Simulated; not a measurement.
# CsPbCl₃ seen along its three axes

CsPbCl₃ in the trigonal space group R3̄c, a = 7.982 Å and c = 18.826 Å. This is the relaxed structure, by PBEsol.

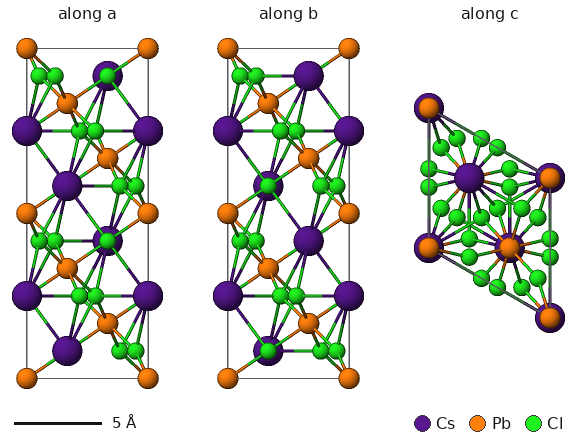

Down c the outline of the cell is a rhombus with angles of 60° and 120°, 7.98 Å on a side. The other two views show the cell's height c = 18.83 Å.

Atoms that lie behind one another merge in such a view: the 50 balls drawn show at 30 places down a, 30 places down b and 28 places down c.

This arrangement was built for the calculation; it isn't taken from a measured crystal.

The run (cell relaxation, PBEsol, CsPbCl3, 10 atoms, k-mesh 6×6×6, cutoff 420 eV) took 71 s on 4 threads of Intel Xeon Platinum 8375C at 2.90GHz (Ice Lake), shared host.
